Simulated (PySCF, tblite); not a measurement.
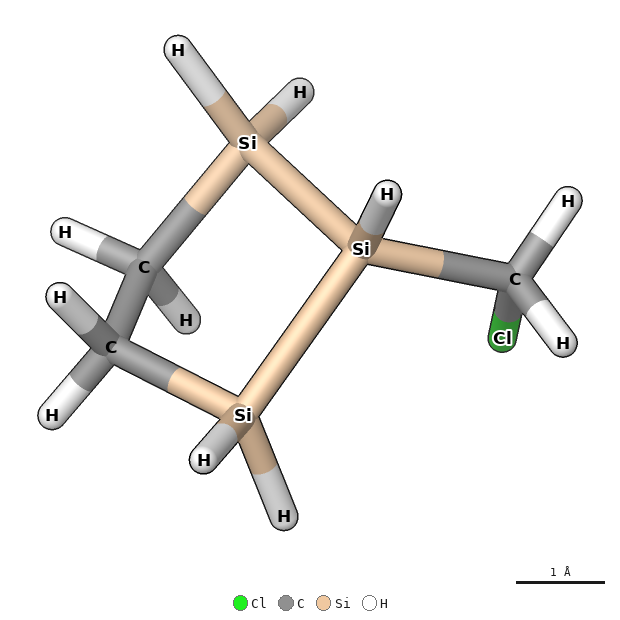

Stick drawing of a structure. Every bond is drawn as one stick, whatever its order.

Computed geometry: GFN2-xTB optimisation. A GFN2-xTB frequency run at this geometry shows a minimum.

**What is the molecular formula?**

C₃H₁₁ClSi₃, 18 atoms: 3 carbon, 11 hydrogen, 1 chlorine and 3 silicon.

**Describe its rings.**

Independent rings (smallest set): 1 of 5 members.

**What is its SMILES?**

ClC[SiH]1[SiH2]CC[SiH2]1

**Name some functional groups or characteristic bonds that it holds.**

Among them: C–Cl bond, Si–H bond.

The parts below concern this one geometry. Atoms keep their numbers from picture to picture.

Geometry

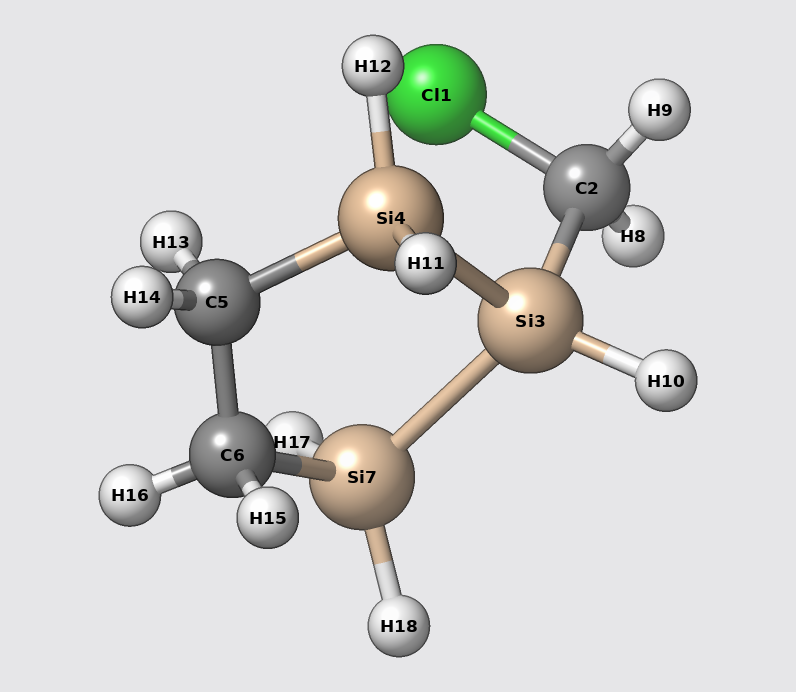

A GFN2-xTB frequency run at this geometry shows a minimum.

Give these bond angles: Cl1–C2–Si3, Cl1–C2–H8, C2–Si3–Si4, C2–Si3–H10, Si3–Si4–C5, Si3–Si7–H17, Si4–C5–C6, Si4–C5–H13, C5–Si4–H12, C6–C5–H14, C6–Si7–H17, Si7–C6–H16.

```
      angle  degrees
 Cl1–C2–Si3    108.9
  Cl1–C2–H8    106.6
 C2–Si3–Si4    111.9
 C2–Si3–H10    101.8
 Si3–Si4–C5     97.6
Si3–Si7–H17    117.0
  Si4–C5–C6    113.2
 Si4–C5–H13    108.9
 C5–Si4–H12    109.0
  C6–C5–H14    109.4
 C6–Si7–H17    109.4
 Si7–C6–H16    110.4
```

NMR shielding

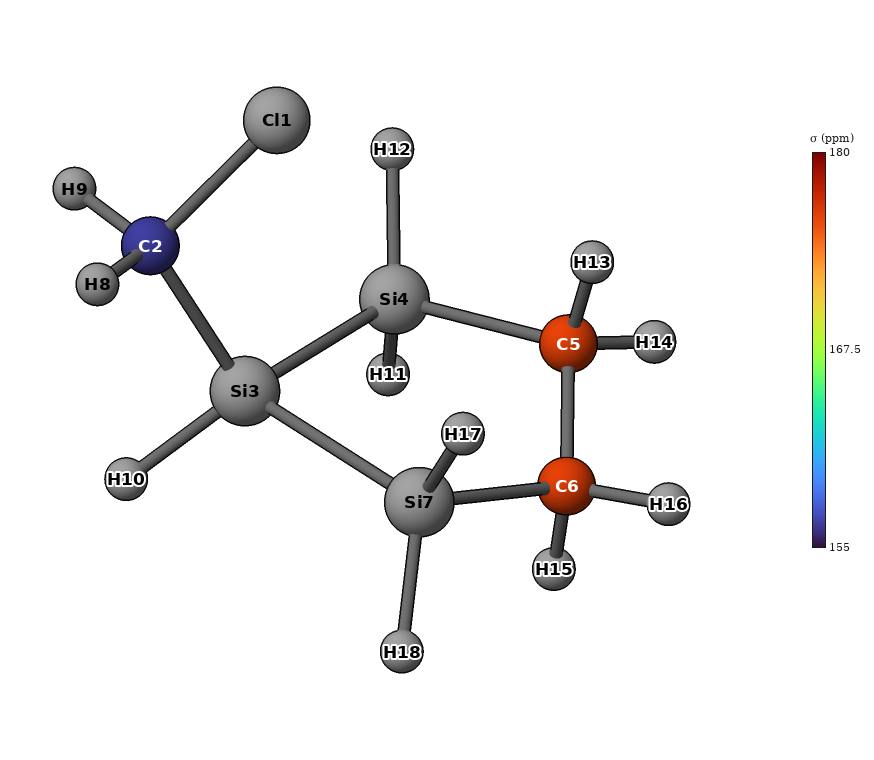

Atoms are coloured by their isotropic NMR shieldings (C only, the others grey). A GFN2-xTB frequency run at this geometry shows a minimum. Properties computed with GIAO PBE0/pcSseg-1 NMR shielding, non-relativistic, gas phase (PySCF 2.14.0).

List the isotropic NMR shieldings of the C atoms.

| atom | σ (ppm) |
| --- | --- |
| C2 | 156.5 |
| C5 | 176.1 |
| C6 | 176.1 |

Ring current

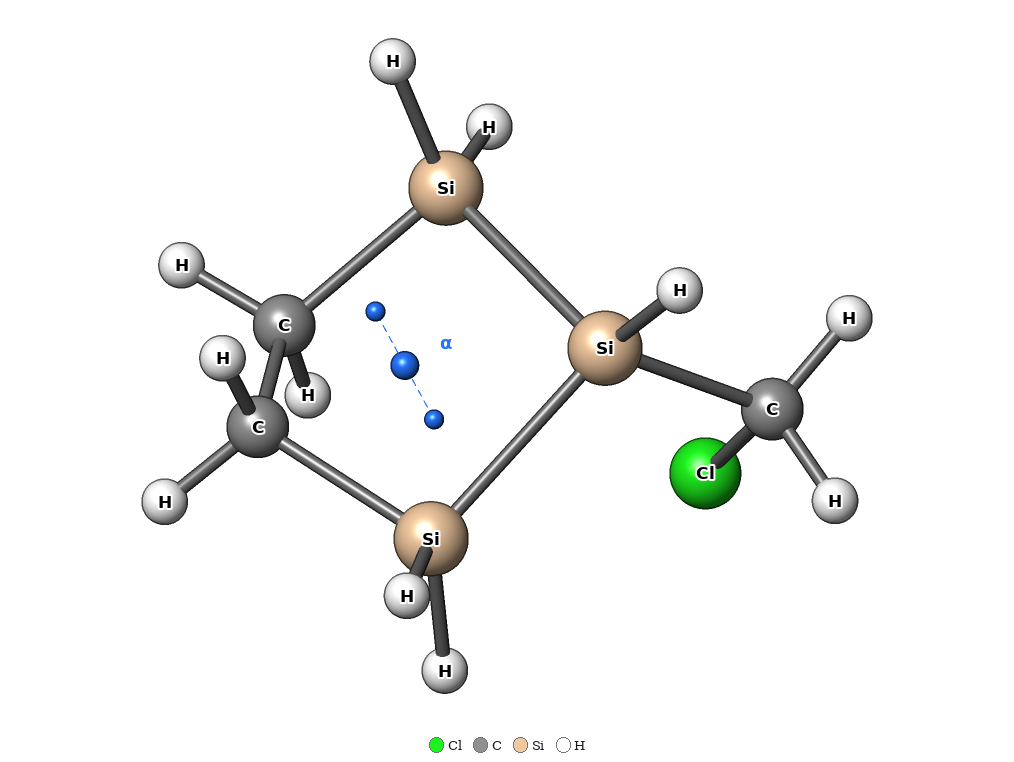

The small points mark where nucleus-independent chemical shifts (NICS) were computed: at the centre of each lettered ring and 1 Å above and below it. A GFN2-xTB frequency run at this geometry shows a minimum. Level of theory: GIAO PBE0/pcSseg-1 NMR shielding, non-relativistic, gas phase (PySCF 2.14.0).

Give NICS(0), NICS(1) and the out-of-plane component NICS(1)zz for each ring (means of the two sides).

```tsv
ring	members	NICS(0)	NICS(1)	NICS(1)zz
α	C2Si3	−3.5	−3.4	−0.9
```

Values in ppm.

**What do the values say about the ring currents?**

Ring α: weak, as in a non-aromatic ring. NICS is one index among several.

Quadrupole coupling

A GFN2-xTB frequency run at this geometry shows a minimum. Electric field gradients from the ground-state density, PBE0/pcSseg-1 (PySCF 2.14.0), non-relativistic apart from any core potentials.

Give the largest field-gradient component, the quadrupole coupling constant and the asymmetry for 35Cl at Cl1 (Q = −81.7 mb), 2H at H8 (Q = 2.86 mb), 2H at H9 (Q = 2.86 mb).

| atom | V_zz (a.u.) | e²qQ/h (MHz) | η |
| --- | --- | --- | --- |
| Cl1 | 3.957 | −76.0 | 0.03 |
| H8 | 0.312 | 0.210 | 0.07 |
| H9 | 0.312 | 0.210 | 0.07 |

Electronic properties

A GFN2-xTB frequency run at this geometry shows a minimum. Properties computed with B3LYP/def2-SVPD, gas phase (PySCF 2.14.0). Excitations: vertical, linear response.

**Estimate the mean static polarisability.**

131.9 bohr³.

**Give the brightest of the 8 lowest singlets at this level.**

6.04 eV.

**Give the lowest vertical singlet excitation at this level.**

5.37 eV.

**What is the HOMO energy (Kohn–Sham orbital)?**

−7.33 eV.

The geometry is semi-empirical. Around Si such bond lengths and angles can be off by a tenth of an ångström or more and by several degrees, and values that hang on the shape move with them.

Wall-clock times with 18 atoms in the input: PBE0/pcSseg-1 NMR shielding in PySCF, 67 s; TDDFT B3LYP/def2-SVPD in PySCF, 1.7 min. They ran on one thread of Arm Neoverse N1. This isn't a like-for-like benchmark. The hosts were shared with other jobs.
